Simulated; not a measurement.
# Which metal contacts 2H-MoS2? The Schottky-Mott estimate

If a metal and one layer of 2H-MoS2 lined up by their vacuum levels alone, the barrier for electrons would be the work function less the affinity, and that for holes the ionisation energy less the work function. What does that give for common contact metals?

**Method.** Plane waves with PAW datasets (the program's set soft_2), PBE. Layers: cell and atoms relaxed with a dispersion term, band edges read against the vacuum level. Here the gap is 1.78 eV, the ionisation energy 5.92 eV and the affinity 4.14 eV. Metals: relaxed slabs of 7 layers at the tabulated experimental lattice constant, Fermi-Dirac smearing of 0.1 eV, Ni with spin. Labels allow 0.1 eV either way.

What came out:

```
   metal  work function (eV)  barrier for electrons (eV)  barrier for holes (eV)               by the rule
Sc(0001)                3.59                       −0.55                    2.33  no barrier for electrons
 Al(111)                4.03                       −0.11                    1.89  no barrier for electrons
Hf(0001)                4.33                        0.19                    1.59         favours electrons
Ti(0001)                4.37                        0.23                    1.55         favours electrons
 Ag(111)                4.49                        0.35                    1.43         favours electrons
 Mo(110)                4.56                        0.42                    1.36         favours electrons
 Cu(111)                4.82                        0.68                    1.10         favours electrons
  W(110)                4.84                        0.70                    1.08         favours electrons
Ru(0001)                5.01                        0.87                    0.91                   mid-gap
 Ni(111)                5.06                        0.92                    0.86                   mid-gap
 Pd(111)                5.24                        1.10                    0.68             favours holes
 Au(111)                5.27                        1.13                    0.65             favours holes
 Pt(111)                5.71                        1.57                    0.21             favours holes
```

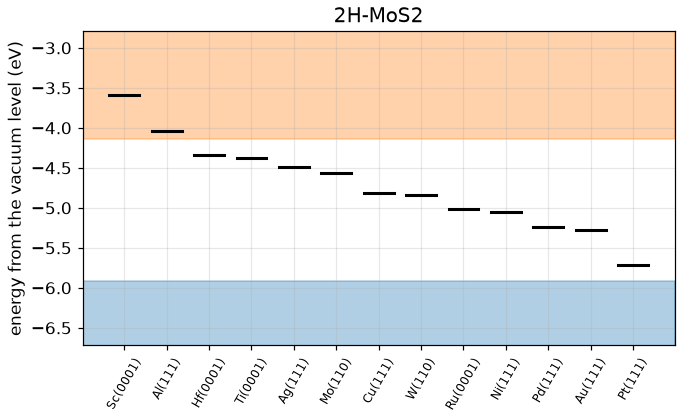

Fermi levels of the metals (black) against the layer's valence band (blue) and conduction band (orange).

**Reading.** By the rule the Fermi level lies over the conduction edge for 2, inside the gap for 11 and under the valence edge for 0 of the 13 metals. The middle of the gap lies 5.03 eV under the vacuum level: metals with a smaller work function favour electrons, those with a larger one holes. Worked for Cu(111): 4.82 − 4.14 = 0.68 eV and 5.92 − 4.82 = 1.10 eV, which add up to the gap, 1.78 eV.

Caveats: This is the limit without any interaction. A real contact lowers the metal's work function by compressing its electron tail, moves charge and can pin the Fermi level, so barriers at bonded contacts depend far less on the metal; van der Waals contacts come nearer to the rule. The layer is built from a prototype, and its stability was not tested. PBE gaps usually lie under quasiparticle gaps, which makes the two barriers together too small, and a missing barrier can be an artefact of that. Spin-orbit coupling is left out; in such layers it splits the valence bands and can move the edges by a tenth of an eV or more. The table is a selection: not every member that was run is listed.

Wall times in the study that this comes from, which may hold more runs than are used here, on shared hosts:

| run | level | formula | atoms | k-mesh | cutoff | hardware | runs | wall time |
| --- | --- | --- | --- | --- | --- | --- | --- | --- |
| cell relaxation | PBE-D3(BJ) | MoS2 | 3 | 12×12×1 | 420 eV | 2 threads of Arm Neoverse N1 | 1 | 53 s |
| SCF, bands and DOS | PBE-D3(BJ) | MoS2 | 3 | 18×18×1 | 420 eV | 2 threads of Arm Neoverse N1 | 2 | 32 to 36 s each |
| SCF and bands | PBE-D3(BJ) | MoS2 | 3 | 18×18×1 | 420 eV | 2 threads of Arm Neoverse N1 | 4 | 20 to 21 s each |
| SCF and bands | PBE, spin-orbit | MoS2 | 3 | 12×12×1 | 420 eV | 2 threads of Arm Neoverse N1 | 2 | 61 to 73 s each |
| SCF | PBE | Sc | 7 | 14×14×1 | 420 eV to 1350 eV | 2 threads of Intel Xeon 6975P-C (Granite Rapids) | 3 | 40 s to 3.2 min each |
| SCF | LDA | Sc | 7 | 14×14×1 | 420 eV to 1061.2 eV | 2 threads of Intel Xeon 6975P-C (Granite Rapids) | 2 | 42 s to 3.1 min each |
| SCF | PBEsol | Sc | 7 | 14×14×1 | 420 eV | 2 threads of Intel Xeon 6975P-C (Granite Rapids) | 1 | 42 s |
| SCF | RPBE | Sc | 7 | 14×14×1 | 420 eV | 2 threads of Intel Xeon 6975P-C (Granite Rapids) | 1 | 43 s |
| SCF | r2SCAN | Sc | 7 | 14×14×1 | 500 eV | 2 threads of Intel Xeon 6975P-C (Granite Rapids) | 1 | 67 s |
| relaxation of atoms | PBE | Sc | 7 | 14×14×1 | 420 eV | 2 threads of Intel Xeon 6975P-C (Granite Rapids) | 1 | 50 s |
| SCF | PBE | Al | 7 | 16×16×1 | 420 eV to 570 eV | 2 threads of Arm Neoverse V2 | 3 | 8.6 to 12 s each |
| SCF | LDA | Al | 7 | 16×16×1 | 420 eV to 598.7 eV | 2 threads of Arm Neoverse V2 | 2 | 8.1 to 12 s each |
| SCF | PBEsol | Al | 7 | 16×16×1 | 420 eV | 2 threads of Arm Neoverse V2 | 1 | 7.6 s |
| SCF | RPBE | Al | 7 | 16×16×1 | 420 eV | 2 threads of Arm Neoverse V2 | 1 | 7.6 s |
| SCF | r2SCAN | Al | 7 | 16×16×1 | 500 eV | 2 threads of Arm Neoverse V2 | 1 | 16 s |
| relaxation of atoms | PBE | Al | 7 | 16×16×1 | 420 eV | 2 threads of Arm Neoverse V2 | 1 | 13 s |
| SCF | PBE | Hf | 7 | 15×15×1 | 420 eV to 1230 eV | 4 threads of Intel Xeon 6975P-C (Granite Rapids) | 3 | 51 s to 2.9 min each |
| SCF | LDA | Hf | 7 | 15×15×1 | 420 eV to 789.1 eV | 4 threads of Intel Xeon 6975P-C (Granite Rapids) | 2 | 45 to 48 s each |
| SCF | PBEsol | Hf | 7 | 15×15×1 | 420 eV | 4 threads of Intel Xeon 6975P-C (Granite Rapids) | 1 | 49 s |
| SCF | RPBE | Hf | 7 | 15×15×1 | 420 eV | 4 threads of Intel Xeon 6975P-C (Granite Rapids) | 1 | 49 s |
| SCF | r2SCAN | Hf | 7 | 15×15×1 | 500 eV | 4 threads of Intel Xeon 6975P-C (Granite Rapids) | 1 | 85 s |
| relaxation of atoms | PBE | Hf | 7 | 15×15×1 | 420 eV | 4 threads of Intel Xeon 6975P-C (Granite Rapids) | 1 | 2.8 min |
| SCF | PBE, spin-orbit | Hf | 7 | 15×15×1 | 420 eV | 4 threads of Intel Xeon 6975P-C (Granite Rapids) | 1 | 5.3 min |
| SCF | PBE | Ti | 7 | 16×16×1 | 420 eV to 1230 eV | 2 threads of Arm Neoverse N1 | 3 | 63 s to 7.6 min each |
| SCF | LDA | Ti | 7 | 16×16×1 | 420 eV to 1142.9 eV | 2 threads of Arm Neoverse N1 | 2 | 63 s to 6.5 min each |
| SCF | PBEsol | Ti | 7 | 16×16×1 | 420 eV | 2 threads of Arm Neoverse N1 | 1 | 62 s |
| SCF | RPBE | Ti | 7 | 16×16×1 | 420 eV | 2 threads of Arm Neoverse N1 | 1 | 60 s |
| SCF | r2SCAN | Ti | 7 | 16×16×1 | 500 eV | 2 threads of Arm Neoverse N1 | 1 | 2.1 min |
| relaxation of atoms | PBE | Ti | 7 | 16×16×1 | 420 eV | 2 threads of Arm Neoverse N1 | 1 | 3.1 min |
| SCF | PBE | various | 7 | 16×16×1 to 18×18×1 | 420 eV to 1800 eV | 4 threads of Arm Neoverse N1 | 24 | 37 s to 23 min each |
| SCF | LDA | various | 7 | 16×16×1 to 18×18×1 | 420 eV to 1251.7 eV | 4 threads of Arm Neoverse N1 | 16 | 36 s to 5.9 min each |
| SCF | PBEsol | various | 7 | 16×16×1 to 18×18×1 | 420 eV | 4 threads of Arm Neoverse N1 | 8 | 37 s to 1.7 min each |
| SCF | RPBE | various | 7 | 16×16×1 to 18×18×1 | 420 eV | 4 threads of Arm Neoverse N1 | 8 | 36 s to 1.7 min each |
| SCF | r2SCAN | various | 7 | 16×16×1 to 18×18×1 | 500 eV | 4 threads of Arm Neoverse N1 | 8 | 73 s to 3.1 min each |
| relaxation of atoms | PBE | various | 7 | 16×16×1 to 18×18×1 | 420 eV | 4 threads of Arm Neoverse N1 | 8 | 82 s to 4.4 min each |
| SCF | PBE, spin-orbit | various | 7 | 16×16×1 to 17×17×1 | 420 eV | 4 threads of Arm Neoverse N1 | 7 | 4.8 to 13 min each |
| SCF | PBE, spin-polarised | Ni | 7 | 19×19×1 | 420 eV to 1400 eV | 4 threads of Arm Neoverse N1 | 2 | 2.9 to 15 min each |
| SCF | LDA, spin-polarised | Ni | 7 | 19×19×1 | 420 eV to 1333.4 eV | 4 threads of Arm Neoverse N1 | 2 | 3.7 to 14 min each |
| SCF | PBEsol, spin-polarised | Ni | 7 | 19×19×1 | 420 eV | 4 threads of Arm Neoverse N1 | 1 | 2.9 min |
| SCF | RPBE, spin-polarised | Ni | 7 | 19×19×1 | 420 eV | 4 threads of Arm Neoverse N1 | 1 | 2.8 min |
| SCF | r2SCAN, spin-polarised | Ni | 7 | 19×19×1 | 500 eV | 4 threads of Arm Neoverse N1 | 1 | 34 min |
| relaxation of atoms | PBE, spin-polarised | Ni | 7 | 19×19×1 | 420 eV | 4 threads of Arm Neoverse N1 | 1 | 4.9 min |

[Logs are printed without paths, hosts, clocks, repeated set-up lines and the standing remarks that a program may print on its own settings, such as how far it seeks lower states.]
